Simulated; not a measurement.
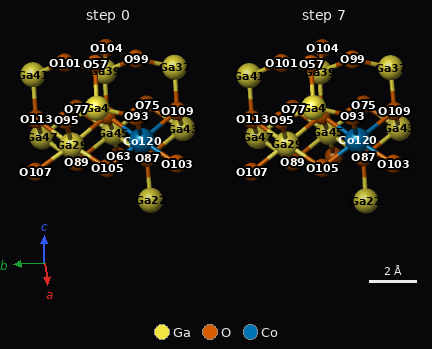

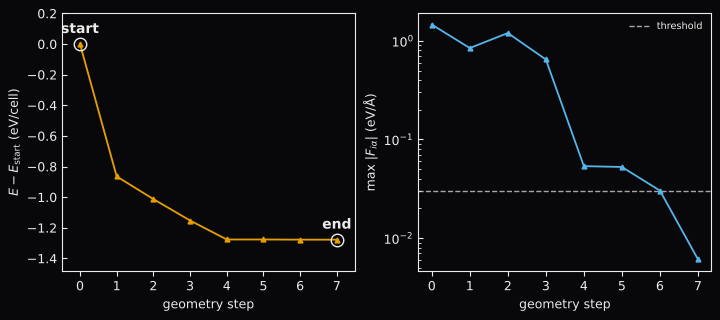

First and last geometry of a relaxation of a defect cell of composition Ga₄₇O₇₂Co, with the history of the run. A ball-and-stick model of the atoms within 4.2 Å of the atom that moves most (axes of the cell of the calculation), seen from a free direction.

All numbers below come from an electronic-structure code, DFT, PBEsol, PAW, plane waves. Settings: plane-wave cutoff 420 eV; k-point mesh 1 × 1 × 1; mesh shifted by (0.25, 0.25, 0.25); collinear spin; atoms relaxed in a fixed cell; force threshold 0.03 eV/Å; at most 80 steps.

Question: What do the curves and the structures tell?

Answer: It converged. After 7 geometry steps the energy has fallen by 1.277 eV per cell of the calculation. The largest force component goes from 1.5 to 0.0061 eV/Å. The largest move is that of an O atom, 0.077 Å roughly along [−2 3 −1]. Largest moves by element: O 0.077 Å, Ga 0.069 Å, Co 0.045 Å. The lattice vectors keep their values. Some distances before and after: Ga–O 1.929 → 1.845 Å, Ga–O 2.094 → 2.034 Å, Ga–O 1.894 → 1.949 Å, Ga–O 2.123 → 2.069 Å. Among the angles between lasting bonds that change: O–Ga–O 168.5° → 172.5°, O–Ga–O 167.3° → 170.7°, O–Ga–O 89.2° → 92.5°.

```json
{"step": "0", "E − E(0), meV/atom": "0.00", "largest force component, eV/Å": "1.4622"}
{"step": "1", "E − E(0), meV/atom": "-7.20", "largest force component, eV/Å": "0.8446"}
{"step": "2", "E − E(0), meV/atom": "-8.43", "largest force component, eV/Å": "1.1996"}
{"step": "3", "E − E(0), meV/atom": "-9.60", "largest force component, eV/Å": "0.6473"}
{"step": "4", "E − E(0), meV/atom": "-10.63", "largest force component, eV/Å": "0.0536"}
{"step": "5", "E − E(0), meV/atom": "-10.63", "largest force component, eV/Å": "0.0526"}
{"step": "6", "E − E(0), meV/atom": "-10.64", "largest force component, eV/Å": "0.0303"}
{"step": "7", "E − E(0), meV/atom": "-10.64", "largest force component, eV/Å": "0.0061"}
```

Timing: the PBEsol relaxation behind this (120 atoms in its input) took 12 s on one NVIDIA GB200 GPU, with 8 threads of Arm Neoverse V2. Launch command: `dft run in.yaml --threads 8 --pin off --max-ram 118750MiB --runs-dir r --events-out ev --progress --plain --backend cuda --devices 0, --max-vram 170GiB`. The host was shared with other jobs. The program was a development build.
